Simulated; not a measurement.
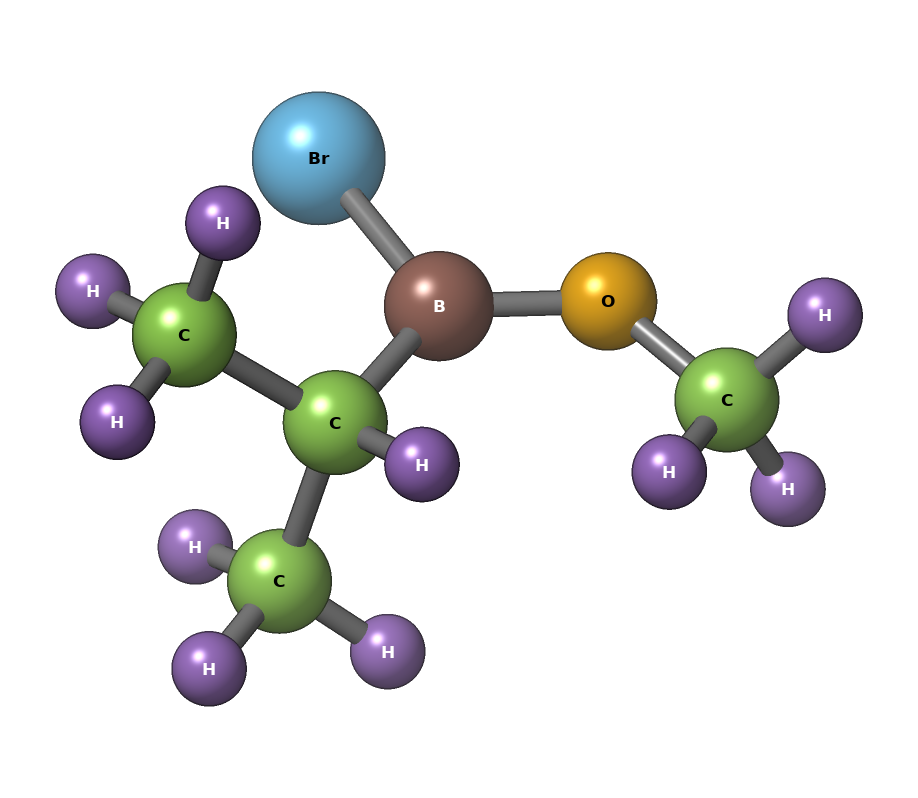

The picture shows a molecular structure as a ball-and-stick model. Every bond is drawn as one stick, whatever its order.

The computed structure is the end point of a PBE-D4/def2-SVP optimisation. No frequency run is at hand to confirm it as a minimum.

Description:

It has 17 atoms: 4 carbon, 10 hydrogen, 1 boron, 1 bromine and 1 oxygen (C₄H₁₀BBrO). As SMILES it reads `COB(Br)C(C)C`. It has no ring. The point group is C1. Coordination: 4 C tetrahedral; 1 O bent; 1 B trigonal planar.

Time and hardware: the calculation behind this took 36 s of wall time on one NVIDIA H100 GPU, with 2 threads (processor not recorded). Shared GPU; development build.
